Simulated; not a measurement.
# Neighbours in BeS, shell by shell

BeS in the hexagonal space group P6₃/mmc, a = 3.271 Å and c = 5.206 Å. Cell and atoms were relaxed with PBEsol.

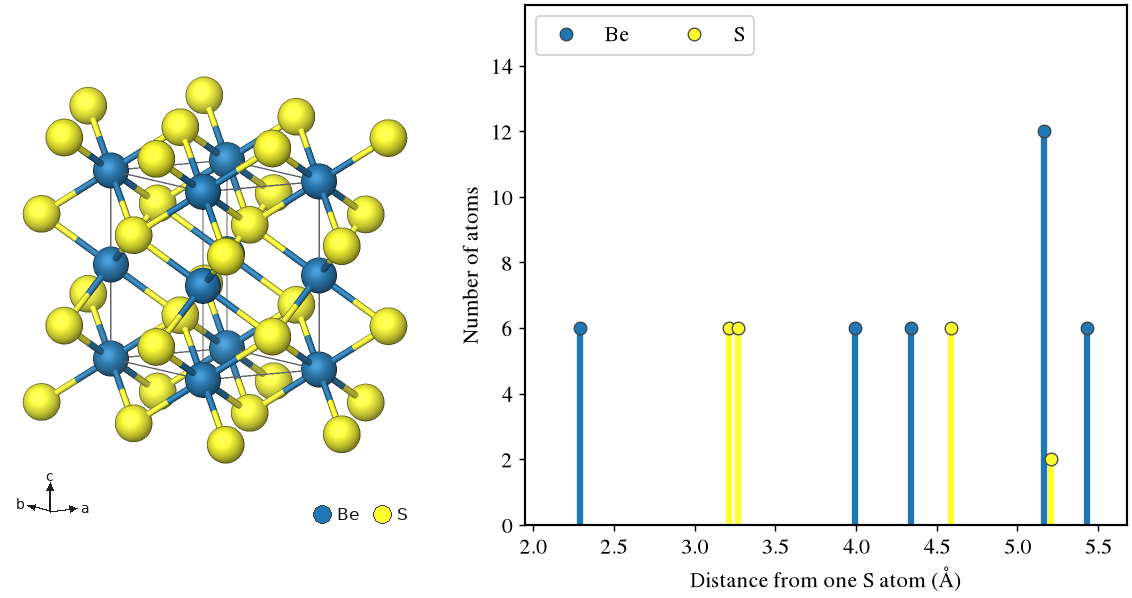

Counting outward from one S, the atoms come in shells: 6 Be at 2.29 Å, 6 S at 3.22 Å, 6 S at 3.27 Å and 6 Be at 4.00 Å. A pair distribution function has its peaks at these distances, each broadened by the atoms' motion. The nearest other S atoms lie 3.22 Å away, 1.40 times as far as the first shell.

| distance (Å) | element | atoms |
| --- | --- | --- |
| 2.294 | Be | 6 |
| 3.216 | S | 6 |
| 3.271 | S | 6 |
| 3.995 | Be | 6 |
| 4.338 | Be | 6 |
| 4.587 | S | 6 |
| 5.164 | Be | 12 |
| 5.206 | S | 2 |
| 5.433 | Be | 6 |

This arrangement was built for the calculation; it isn't taken from a measured crystal.

Run time: 1.3 s on 4 threads of Arm Neoverse V2, shared host (cell relaxation, PBEsol, BeS, 4 atoms, k-mesh 9×9×6, cutoff 420 eV).
